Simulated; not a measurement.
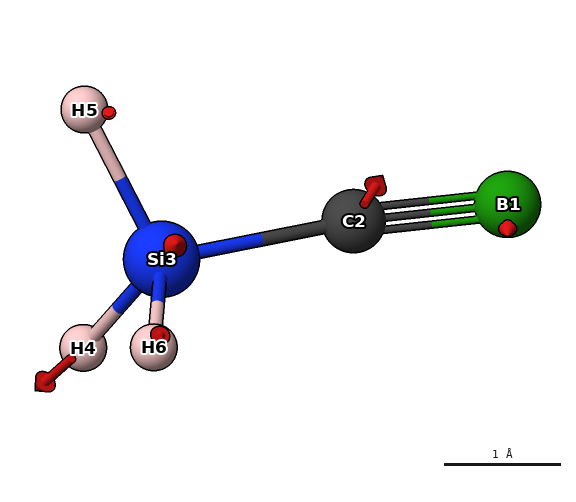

Arrows show the forces on the atoms, 0.4 Å of arrow for 1 eV/Å; forces under a tenth of the largest aren't drawn. Level of theory: PBE0-D4/def2-TZVPP.

### On which atom is the force largest, and how large is it?

On Si3: 2.43 eV/Å.

### Along which bond is the force strongest?

Si3–H4, now 1.410 Å: the forces push its atoms apart, so a first step downhill lengthens it.

List the force components in the frame of the picture (x right, y up, z towards the viewer), in eV/Å.

```tsv
atom	Fx	Fy	Fz
B1	0.00	−0.31	0.39
C2	0.42	0.65	−0.87
Si3	0.26	0.26	2.40
H4	−0.81	−0.73	−1.14
H5	0.02	−0.09	−0.27
H6	0.11	0.21	−0.51
```

Cost: the PBE0-D4/def2-TZVPP run behind this (6 atoms in its input) took 2.4 s of wall time on 4 threads (processor not recorded). The program was a development build.
